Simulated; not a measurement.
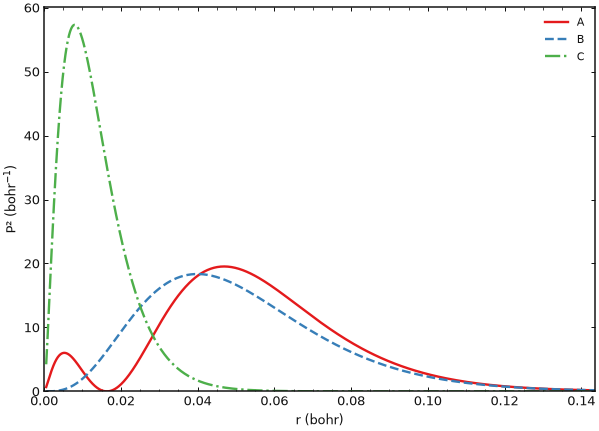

The Np⁸⁵⁺ ion in the configuration [He] 2s2 2p4 (high spin). All numbers are computed, not measured: scalar-relativistic Kohn-Sham, r2SCAN, spin-polarised, spherical densities, finite nucleus (the in-house radial solver).

```
Z 93
configuration [He] 2s2 2p4
relativity scalar-relativistic
functional r2scan,r2scan
spin polarised
nucleus finite rms 5.7436 fm
c 137.035999084
```

The plot shows the radial probability densities P² of 1s up, 2p up and 2s up.

> Which curve belongs to which orbital?

A is 2s up; B is 2p up; C is 1s up. 1s up: outer maximum at 0.00796 bohr, ⟨r⟩ = 0.0134 bohr, 0 nodes, eigenvalue −129.1 keV; 2p up: outer maximum at 0.0399 bohr, ⟨r⟩ = 0.0512 bohr, 0 nodes, eigenvalue −27.73 keV; 2s up: outer maximum at 0.0469 bohr, ⟨r⟩ = 0.0552 bohr, 1 node, eigenvalue −31.51 keV.

The run behind this took 0.06 s of wall time on one thread (processor not recorded).
